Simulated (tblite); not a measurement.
**Run report: C₁₃H₃₀S₂Si₁₄, geometry relaxation (part 1 of 3)**

- system: C₁₃H₃₀S₂Si₁₄
- method: GFN2-xTB geometry optimisation, gas phase (tblite 0.8.0)

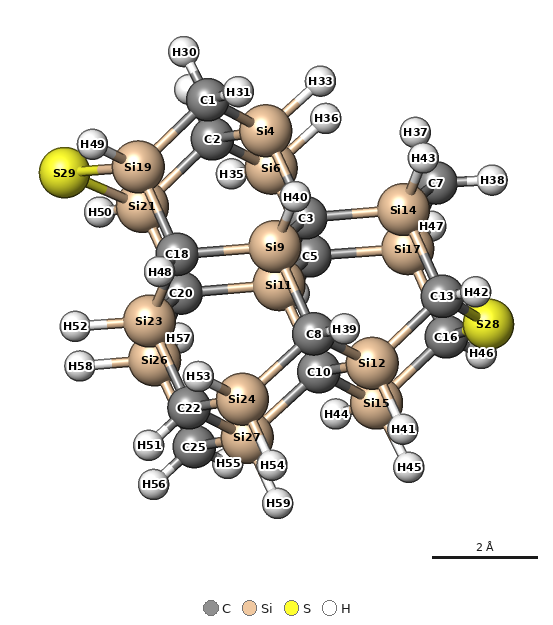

Figure 1. The structure as given in the input (ball-and-stick view, seen at a tilt; atoms are numbered from 1 in the order of the input). Bond lengths as drawn: C–H 1.06 to 1.08 Å, C–S 1.80 to 1.81 Å, C–Si 1.87 to 1.88 Å, H–Si 1.41 to 1.43 Å and S–Si 2.16 Å.

The input:
```
{"job": {"kind": "relax", "xc": "GFN2-xTB", "basis": "xTB"}, "charge": 0, "multiplicity": 1}
C      2.440700    -0.071500    -3.201500
C     -0.611500    -0.069900    -3.192300
C      0.917200    -0.954200    -0.672800
Si     0.917100    -0.948000    -2.553400
C     -2.141100    -0.953600    -0.688100
Si    -2.134000    -0.973200    -2.567800
C     -0.627000    -3.614300    -0.650400
C      2.438900    -0.057500     1.842700
Si     2.440000    -0.074900    -0.032800
C     -0.619600    -0.073600     1.829100
Si    -0.620200    -0.072300    -0.047900
Si     0.907200    -0.955600     2.462600
C      0.955500    -2.707100     1.820000
Si     0.910000    -2.721400    -0.057600
Si    -2.139900    -0.942800     2.483900
C     -2.221600    -2.691100     1.818700
Si    -2.159100    -2.713300    -0.055700
C      2.441600     1.690400    -0.658500
Si     2.498400     1.676100    -2.524200
C     -0.615400     1.698500    -0.662600
Si    -0.651000     1.684700    -2.534000
C      0.906100     2.586700     1.826300
Si     0.915100     2.588400    -0.040800
Si     2.433500     1.704400     2.457100
C     -2.150900     2.575900     1.835500
Si    -2.154800     2.578300    -0.036600
Si    -0.616300     1.696000     2.452600
S     -0.634800    -3.405300     2.301700
S      0.930400     2.889700    -3.373400
H      2.397200    -0.038800    -4.267300
H      3.318500    -0.602400    -2.898200
H     -0.603900    -0.065000    -4.256500
H      0.916100    -2.294700    -3.018000
H     -3.015400    -0.443500    -0.343600
H     -3.296400    -0.321200    -3.056200
H     -2.107100    -2.315500    -3.028600
H     -0.627400    -3.654500    -1.722400
H     -0.628200    -4.612700    -0.261700
H      3.312500    -0.566400     2.200400
H      3.596100    -0.739800    -0.498400
H      0.903100    -0.964300     3.887800
H      1.802400    -3.258400     2.200500
H      2.064400    -3.389800    -0.555600
H     -3.297500    -0.232600     2.083000
H     -2.082300    -0.988500     3.906400
H     -3.064700    -3.227200     2.190100
H     -3.311000    -3.379000    -0.557400
H      3.312200     2.198100    -0.280000
H      3.630900     2.379400    -3.018600
H     -1.770200     2.390400    -3.035900
H      0.900500     3.588600     2.185700
H      0.921200     3.923900    -0.525800
H      3.598200     2.376600     1.981900
H      2.432400     1.714100     3.877400
H     -3.024000     2.062900     2.191600
H     -2.157000     3.585300     2.196700
H     -3.302500     1.904900    -0.518700
H     -2.145100     3.928900    -0.509700
H     -0.613200     1.691000     3.879100
```

The first line tells a small driver script what to run in tblite; the rest is the geometry in Å.

Run as:
```bash
OMP_NUM_THREADS=4 python <driver script> task.json out
```

What the program printed:
```
step      E/eV     max force
  0   -2007.74009    4.004
  1   -2008.35462    2.537
  2   -2008.86393    1.013
  3   -2009.14038    1.190
  4   -2009.33839    1.094
  5   -2009.45421    0.881
  6   -2009.51325    0.345
  7   -2009.54110    0.353
  8   -2009.57330    0.401
  9   -2009.60423    0.404
 10   -2009.63161    0.272
 11   -2009.65327    0.266
 12   -2009.66868    0.223
 13   -2009.67931    0.165
 14   -2009.68707    0.153
 15   -2009.69328    0.151
 16   -2009.69848    0.125
 17   -2009.70265    0.100
 18   -2009.70601    0.114
 19   -2009.70876    0.094
 20   -2009.71079    0.094
 21   -2009.71217    0.065
 22   -2009.71318    0.047
 23   -2009.71410    0.052
 24   -2009.71510    0.052
 25   -2009.71614    0.055
 26   -2009.71711    0.051
 27   -2009.71789    0.036
 28   -2009.71850    0.039
 29   -2009.71904    0.040
 30   -2009.71960    0.048
 31   -2009.72021    0.038
 32   -2009.72082    0.053
 33   -2009.72143    0.054
 34   -2009.72206    0.038
 35   -2009.72266    0.037
 36   -2009.72315    0.029
 37   -2009.72349    0.023
 38   -2009.72377    0.027
 39   -2009.72406    0.028
 40   -2009.72435    0.024
 41   -2009.72461    0.025
 42   -2009.72482    0.023
 43   -2009.72499    0.021
 44   -2009.72513    0.016
```

Trajectory as extended XYZ (Å, eV, eV/Å), 14 of the 24 frames kept, from step=0 to step=44:
```
59
Properties=species:S:1:pos:R:3:forces:R:3 step=0 energy=-2007.74009
C     2.4407   -0.0715   -3.2015   -0.2610   0.1950   0.2610
C    -0.6115   -0.0699   -3.1923   -0.0230  -0.0370   0.6240
C     0.9172   -0.9542   -0.6728   -0.0830   0.0210  -0.2730
Si    0.9171   -0.9480   -2.5534    0.0490   0.3370   0.0390
C    -2.1411   -0.9536   -0.6881    0.1850  -0.2170  -0.5040
Si   -2.1340   -0.9732   -2.5678    0.3130   0.4840   0.3840
C    -0.6270   -3.6143   -0.6504    0.0010   0.2670  -0.0150
C     2.4389   -0.0575    1.8427   -0.3220  -0.0570  -0.0790
Si    2.4400   -0.0749   -0.0328   -0.3450   0.4140   0.5480
C    -0.6196   -0.0736    1.8291    0.0600  -0.0750   0.1640
Si   -0.6202   -0.0723   -0.0479   -0.0670   0.1010   0.0430
Si    0.9072   -0.9556    2.4626    0.5150   0.4980  -0.1190
C     0.9555   -2.7071    1.8200   -0.2050   1.1610  -1.0700
Si    0.9100   -2.7214   -0.0576   -0.0160   0.0470  -0.1400
Si   -2.1399   -0.9428    2.4839    0.3120  -0.1240   0.0980
C    -2.2216   -2.6911    1.8187    0.6030   1.5880  -1.1410
Si   -2.1591   -2.7133   -0.0557   -0.0320   0.1140  -0.1830
C     2.4416    1.6904   -0.6585   -0.1310  -0.1020  -0.1810
Si    2.4984    1.6761   -2.5242   -0.2720   0.3180  -0.3760
C    -0.6154    1.6985   -0.6626   -0.0410   0.1050  -0.2360
Si   -0.6510    1.6847   -2.5340    0.5720   0.0950  -0.2210
C     0.9061    2.5867    1.8263    0.0900  -0.6110   0.0970
Si    0.9151    2.5884   -0.0408   -0.0250  -0.2610   0.1130
Si    2.4335    1.7044    2.4571   -0.3340  -0.0610  -0.0970
C    -2.1509    2.5759    1.8355    0.1300  -0.1370  -0.1300
Si   -2.1548    2.5783   -0.0366    0.6160   0.1830   0.2730
Si   -0.6163    1.6960    2.4526   -0.0560   0.1760  -0.1870
S    -0.6348   -3.4053    2.3017   -0.0320  -2.9730   2.6810
S     0.9304    2.8897   -3.3734    0.0340  -0.2790   0.0400
H     2.3972   -0.0388   -4.2673    0.1280  -0.0320  -0.6520
H     3.3185   -0.6024   -2.8982    0.4470  -0.2190  -0.0140
H    -0.6039   -0.0650   -4.2565   -0.0100   0.0350  -0.7720
H     0.9161   -2.2947   -3.0180    0.0560  -1.1470  -0.5270
H    -3.0154   -0.4435   -0.3436   -0.4900   0.2070   0.1480
H    -3.2964   -0.3212   -3.0562   -0.9660   0.4980  -0.4140
H    -2.1071   -2.3155   -3.0286   -0.0140  -1.0490  -0.5040
H    -0.6274   -3.6545   -1.7224   -0.0060  -0.1620  -0.3940
H    -0.6282   -4.6127   -0.2617    0.0060  -0.5360   0.0650
H     3.3125   -0.5664    2.2004    0.3760  -0.1760   0.1850
H     3.5961   -0.7398   -0.4984    1.3350  -0.7830  -0.4760
H     0.9031   -0.9643    3.8878   -0.0360  -0.1130   1.1990
H     1.8024   -3.2584    2.2005   -0.5600  -0.4760   0.3500
H     2.0644   -3.3898   -0.5556    1.0350  -0.6210  -0.3860
H    -3.2975   -0.2326    2.0830   -1.1640   0.5700  -0.3250
H    -2.0823   -0.9885    3.9064    0.0260  -0.1070   1.0350
H    -3.0647   -3.2272    2.1901    0.2110  -0.6830   0.5320
H    -3.3110   -3.3790   -0.5574   -1.0680  -0.6270  -0.3940
H     3.3122    2.1981   -0.2800    0.2590   0.1290   0.0170
H     3.6309    2.3794   -3.0186    0.8950   0.4770  -0.3430
H    -1.7702    2.3904   -3.0359   -1.0120   0.5850  -0.4870
H     0.9005    3.5886    2.1857    0.0090   0.6600   0.2460
H     0.9212    3.9239   -0.5258    0.0210   1.2590  -0.3600
H     3.5982    2.3766    1.9819    0.8990   0.5030  -0.2020
H     2.4324    1.7141    3.8774    0.0340   0.0110   1.1460
H    -3.0240    2.0629    2.1916   -0.3290   0.0370   0.2630
H    -2.1570    3.5853    2.1967   -0.1590   0.3420   0.2460
H    -3.3025    1.9049   -0.5187   -1.0950  -0.5500  -0.4890
H    -2.1451    3.9289   -0.5097   -0.0450   0.8160  -0.3150
H    -0.6132    1.6910    3.8791   -0.0160  -0.0160   1.2110
59
Properties=species:S:1:pos:R:3:forces:R:3 step=2 energy=-2008.86393
C     2.4384   -0.0658   -3.2004    0.2520   0.0020  -0.2950
C    -0.6106   -0.0688   -3.1840    0.0160   0.0930  -0.3700
C     0.9149   -0.9514   -0.6824    0.0960   0.0590  -0.0180
Si    0.9193   -0.9481   -2.5560    0.0590  -0.5020  -0.3140
C    -2.1418   -0.9555   -0.7016   -0.2690   0.1490   0.0500
Si   -2.1329   -0.9616   -2.5638   -0.4700  -0.1770  -0.5370
C    -0.6273   -3.6127   -0.6534   -0.0140  -0.3100  -0.2030
C     2.4371   -0.0607    1.8448    0.3870   0.1020   0.1740
Si    2.4392   -0.0685   -0.0204    0.5230  -0.3210  -0.3190
C    -0.6157   -0.0741    1.8360    0.0510   0.1620   0.1450
Si   -0.6241   -0.0696   -0.0459   -0.0660  -0.0300   0.0350
Si    0.9229   -0.9356    2.4716   -0.1410  -0.0700   0.6650
C     0.9419   -2.6776    1.7922   -0.6440  -0.5300   0.4970
Si    0.9167   -2.7247   -0.0733    0.3220  -0.2880  -0.3790
Si   -2.1359   -0.9348    2.4959   -0.3490   0.3860   0.4100
C    -2.2004   -2.6538    1.7899    0.5310  -0.7040   0.4980
Si   -2.1676   -2.7150   -0.0739   -0.3510  -0.3210  -0.3870
C     2.4407    1.6905   -0.6662    0.1170   0.1180  -0.1420
Si    2.4961    1.6932   -2.5417    0.4890   0.2080  -0.2240
C    -0.6153    1.7027   -0.6734    0.0230   0.1050  -0.1780
Si   -0.6392    1.6954   -2.5478   -0.4810   0.2660  -0.3200
C     0.9085    2.5770    1.8337   -0.0030   0.2930   0.1240
Si    0.9142    2.5896   -0.0410    0.0330   0.5440  -0.1310
Si    2.4310    1.7053    2.4627    0.4840   0.2160   0.4570
C    -2.1509    2.5756    1.8365   -0.1770   0.1540   0.1350
Si   -2.1431    2.5859   -0.0352   -0.4680   0.1540  -0.3270
Si   -0.6199    1.7002    2.4582   -0.0550   0.0160   0.6150
S    -0.6350   -3.5165    2.4064    0.0190  -0.2700   0.5190
S     0.9321    2.8808   -3.3748    0.0360   0.1490  -0.2590
H     2.4033   -0.0406   -4.2871    0.1220  -0.0460   0.0070
H     3.3320   -0.6080   -2.9008   -0.0360   0.1030  -0.1330
H    -0.6047   -0.0637   -4.2756   -0.0180   0.0090   0.1010
H     0.9188   -2.3365   -3.0390    0.0550  -0.2290  -0.2280
H    -3.0291   -0.4394   -0.3407   -0.0010  -0.0730  -0.0660
H    -3.3325   -0.3028   -3.0719   -0.2110   0.0840  -0.1170
H    -2.1080   -2.3511   -3.0481   -0.0400  -0.0030  -0.1690
H    -0.6277   -3.6617   -1.7359   -0.0040  -0.1510  -0.0290
H    -0.6279   -4.6287   -0.2618    0.0010   0.0240  -0.1210
H     3.3232   -0.5706    2.2060    0.0660   0.0090   0.0470
H     3.6433   -0.7675   -0.5141    0.2250  -0.1240  -0.0020
H     0.9020   -0.9695    3.9337    0.0150  -0.0690   0.3810
H     1.7697   -3.2719    2.2106   -0.6710   0.0840  -0.0600
H     2.1050   -3.4142   -0.5700    0.3590  -0.2170  -0.0950
H    -3.3409   -0.2131    2.0719   -0.2430   0.0110   0.0230
H    -2.0817   -0.9933    3.9473   -0.0410  -0.0490   0.3440
H    -3.0389   -3.2441    2.2044    0.7700   0.1810  -0.0840
H    -3.3529   -3.4036   -0.5718   -0.3860  -0.2250  -0.0890
H     3.3197    2.2016   -0.2816   -0.0070  -0.0100  -0.1130
H     3.6663    2.3979   -3.0319    0.3220   0.1660  -0.1240
H    -1.8069    2.4113   -3.0541   -0.1840   0.1060  -0.1490
H     0.9012    3.6051    2.1922    0.0240  -0.0840  -0.0010
H     0.9221    3.9712   -0.5379    0.0180   0.3150  -0.0010
H     3.6320    2.3954    1.9759    0.1820   0.0880   0.0980
H     2.4342    1.7146    3.9209    0.0510   0.0110   0.2870
H    -3.0349    2.0667    2.2017   -0.0420   0.1560   0.0940
H    -2.1642    3.5950    2.2059   -0.1250  -0.0110   0.0910
H    -3.3403    1.8872   -0.5360   -0.0860   0.0530  -0.0670
H    -2.1472    3.9615   -0.5224   -0.0470   0.2340  -0.1020
H    -0.6140    1.6905    3.9251   -0.0210   0.0070   0.3580
59
Properties=species:S:1:pos:R:3:forces:R:3 step=4 energy=-2009.33839
C     2.4487   -0.0613   -3.2149    0.0640  -0.0020  -0.1620
C    -0.6111   -0.0648   -3.1960   -0.1230  -0.0620  -0.1720
C     0.9205   -0.9490   -0.6907    0.2020  -0.1810  -0.0310
Si    0.9242   -0.9734   -2.5764    0.0120  -0.1740  -0.2340
C    -2.1563   -0.9524   -0.7117   -0.1390  -0.1410  -0.1050
Si   -2.1572   -0.9625   -2.5908   -0.2610  -0.1230  -0.3390
C    -0.6283   -3.6269   -0.6668   -0.0110  -0.1030  -0.1080
C     2.4541   -0.0560    1.8552    0.0780   0.0820   0.1010
Si    2.4673   -0.0802   -0.0291    0.3240  -0.1350  -0.2010
C    -0.6124   -0.0648    1.8514   -0.1260   0.1240   0.2520
Si   -0.6292   -0.0685   -0.0426    0.0570   0.0200   0.0030
Si    0.9261   -0.9300    2.5123   -0.1450  -0.3350   0.2180
C     0.8916   -2.6874    1.8007   -0.6570  -0.5130   0.4470
Si    0.9373   -2.7430   -0.0982    0.0490  -0.1850   0.2350
Si   -2.1520   -0.9142    2.5244   -0.1840  -0.1350   0.0740
C    -2.1500   -2.6648    1.7982    0.5710  -0.4980   0.4720
Si   -2.1914   -2.7342   -0.1008   -0.0760  -0.2080   0.2440
C     2.4455    1.6961   -0.6801    0.0390   0.0300  -0.0950
Si    2.5233    1.7141   -2.5655    0.3770  -0.0360  -0.0660
C    -0.6158    1.7136   -0.6904   -0.1110   0.2010  -0.0350
Si   -0.6591    1.7156   -2.5744   -0.3900   0.0340  -0.1270
C     0.9117    2.5833    1.8454    0.1080   0.0930   0.0580
Si    0.9159    2.6200   -0.0477    0.0340   0.2860  -0.0590
Si    2.4556    1.7191    2.4911    0.2720   0.1800   0.2190
C    -2.1593    2.5833    1.8422   -0.0420   0.0810  -0.0290
Si   -2.1606    2.6000   -0.0506   -0.3320   0.0680  -0.1180
Si   -0.6247    1.7067    2.4953    0.0320   0.1600   0.3190
S    -0.6345   -3.5985    2.4993   -0.0130   0.9040  -0.6150
S     0.9356    2.8845   -3.3922    0.0450   0.1510  -0.2630
H     2.4152   -0.0445   -4.3017    0.1320  -0.0310  -0.0060
H     3.3402   -0.6057   -2.9107   -0.0310   0.1210  -0.1430
H    -0.6060   -0.0622   -4.2857   -0.0040   0.0110   0.0160
H     0.9241   -2.3777   -3.0671    0.0560   0.0880  -0.1380
H    -3.0405   -0.4397   -0.3421   -0.0200  -0.0560  -0.0750
H    -3.3689   -0.2862   -3.0897    0.0230  -0.0780  -0.0560
H    -2.1116   -2.3737   -3.0716   -0.0960   0.3230  -0.0910
H    -0.6281   -3.6769   -1.7484   -0.0050  -0.1960  -0.0640
H    -0.6277   -4.6397   -0.2691   -0.0080   0.0040  -0.1300
H     3.3366   -0.5739    2.2137    0.0820   0.0130   0.0670
H     3.6886   -0.7934   -0.5245   -0.0650   0.0630   0.1170
H     0.9024   -0.9769    3.9874    0.0460  -0.0370   0.1030
H     1.7116   -3.2779    2.2151   -0.2290   0.0090  -0.0070
H     2.1523   -3.4429   -0.5848   -0.0150  -0.0090   0.0650
H    -3.3828   -0.2007    2.0673    0.1540  -0.2430   0.2100
H    -2.0847   -0.9988    3.9937   -0.1190   0.0270  -0.0420
H    -2.9809   -3.2474    2.2110    0.3130   0.0850  -0.0240
H    -3.4029   -3.4330   -0.5863   -0.0190  -0.0180   0.0640
H     3.3250    2.2039   -0.2893   -0.0150   0.0030  -0.1100
H     3.7090    2.4204   -3.0486    0.1070   0.0630  -0.0720
H    -1.8424    2.4320   -3.0760    0.0270   0.0070  -0.1020
H     0.9031    3.6135    2.1978    0.0280  -0.0660   0.0320
H     0.9240    4.0211   -0.5457    0.0260  -0.0120   0.1140
H     3.6647    2.4128    1.9792   -0.0570  -0.0350   0.2470
H     2.4390    1.7159    3.9662    0.0940   0.0400  -0.0420
H    -3.0455    2.0787    2.2141   -0.0040   0.1490   0.0230
H    -2.1768    3.6018    2.2176   -0.1050  -0.0160   0.0290
H    -3.3704    1.8796   -0.5515    0.1770   0.2550   0.0470
H    -2.1519    3.9953   -0.5364   -0.0930  -0.0880   0.0110
H    -0.6160    1.6908    3.9773   -0.0350   0.0370   0.0720
59
Properties=species:S:1:pos:R:3:forces:R:3 step=5 energy=-2009.45421
C     2.4525   -0.0598   -3.2223   -0.0290   0.0140  -0.0730
C    -0.6143   -0.0653   -3.2024   -0.1350  -0.0870  -0.0360
C     0.9269   -0.9527   -0.6941    0.1670  -0.2190  -0.0410
Si    0.9260   -0.9840   -2.5877   -0.0290   0.0280  -0.0990
C    -2.1633   -0.9554   -0.7179   -0.0260  -0.2100  -0.1140
Si   -2.1697   -0.9649   -2.6058   -0.0890  -0.0300  -0.1040
C    -0.6289   -3.6329   -0.6731   -0.0100  -0.0040  -0.0420
C     2.4600   -0.0527    1.8603   -0.0600  -0.0060   0.0620
Si    2.4823   -0.0861   -0.0355    0.0900   0.0140  -0.0120
C    -0.6145   -0.0594    1.8621   -0.1290   0.0550   0.2150
Si   -0.6293   -0.0676   -0.0416    0.0790   0.0270  -0.0130
Si    0.9241   -0.9362    2.5284   -0.0760  -0.2120  -0.0230
C     0.8614   -2.7010    1.8124   -0.3590  -0.1910   0.1790
Si    0.9441   -2.7525   -0.0992   -0.0890  -0.0950   0.3250
Si   -2.1604   -0.9124    2.5340   -0.0020  -0.2480  -0.0290
C    -2.1212   -2.6775    1.8104    0.3380  -0.1030   0.1720
Si   -2.1997   -2.7444   -0.1021    0.0670  -0.0880   0.3250
C     2.4476    1.6981   -0.6864   -0.0030  -0.0110  -0.0690
Si    2.5397    1.7192   -2.5740    0.1380  -0.0400  -0.0580
C    -0.6187    1.7216   -0.6962   -0.1260   0.1720   0.0080
Si   -0.6733    1.7219   -2.5849   -0.1190  -0.0390  -0.0470
C     0.9153    2.5862    1.8501    0.1250  -0.0150   0.0280
Si    0.9172    2.6349   -0.0507    0.0090   0.0410  -0.0070
Si    2.4684    1.7272    2.5039    0.0590   0.0450   0.0540
C    -2.1624    2.5870    1.8426    0.0210   0.0410  -0.0460
Si   -2.1726    2.6058   -0.0572   -0.1030   0.0390   0.0330
Si   -0.6252    1.7127    2.5128    0.0500   0.1680   0.0850
S    -0.6347   -3.6026    2.5130   -0.0340   0.7040  -0.5300
S     0.9376    2.8890   -3.4034    0.0390   0.0010  -0.1540
H     2.4218   -0.0463   -4.3068    0.1250  -0.0160  -0.0870
H     3.3423   -0.6024   -2.9169    0.0250   0.0730  -0.1200
H    -0.6065   -0.0615   -4.2894   -0.0050   0.0110  -0.0770
H     0.9269   -2.3883   -3.0789    0.0560   0.1090  -0.1350
H    -3.0449   -0.4408   -0.3441   -0.0160  -0.0630  -0.0860
H    -3.3796   -0.2829   -3.0965    0.0040  -0.0790  -0.0760
H    -2.1150   -2.3734   -3.0809   -0.1160   0.2720  -0.1160
H    -0.6284   -3.6860   -1.7539   -0.0060  -0.1820  -0.0800
H    -0.6278   -4.6434   -0.2742   -0.0110  -0.0560  -0.1120
H     3.3430   -0.5748    2.2178    0.0380   0.0410   0.0600
H     3.7013   -0.8001   -0.5252   -0.0350   0.0560   0.1020
H     0.9036   -0.9799    4.0063    0.0500  -0.0420   0.0520
H     1.6897   -3.2800    2.2167   -0.1150  -0.0800   0.0630
H     2.1663   -3.4518   -0.5878   -0.1070   0.0280   0.1200
H    -3.3920   -0.2025    2.0708    0.1750  -0.2770   0.2250
H    -2.0883   -0.9997    4.0067   -0.1410   0.0350  -0.1010
H    -2.9574   -3.2473    2.2130    0.1370  -0.0480   0.0730
H    -3.4185   -3.4423   -0.5893    0.0720   0.0240   0.1190
H     3.3265    2.2048   -0.2941    0.0030   0.0200  -0.0920
H     3.7245    2.4287   -3.0553    0.0930   0.0510  -0.0740
H    -1.8528    2.4386   -3.0852   -0.0050   0.0280  -0.1260
H     0.9043    3.6153    2.2005    0.0350  -0.0030   0.0580
H     0.9251    4.0362   -0.5455    0.0330  -0.0170   0.1130
H     3.6735    2.4174    1.9859   -0.0260  -0.0120   0.2500
H     2.4426    1.7173    3.9791    0.1090   0.0530  -0.0500
H    -3.0489    2.0856    2.2184   -0.0040   0.1200   0.0050
H    -2.1830    3.6038    2.2218   -0.0910   0.0180   0.0050
H    -3.3757    1.8830   -0.5553    0.1170   0.2360   0.0270
H    -2.1555    4.0035   -0.5403   -0.1160  -0.1090   0.0190
H    -0.6174    1.6918    3.9949   -0.0400   0.0550   0.0540
```

Timing: the GFN2-xTB geometry optimisation behind this (59 atoms in its input) took 4.7 s (wall time) on 4 threads of Arm Neoverse V1, with a peak memory of 0.16 GiB. The host was shared with other jobs, which can slow a run.
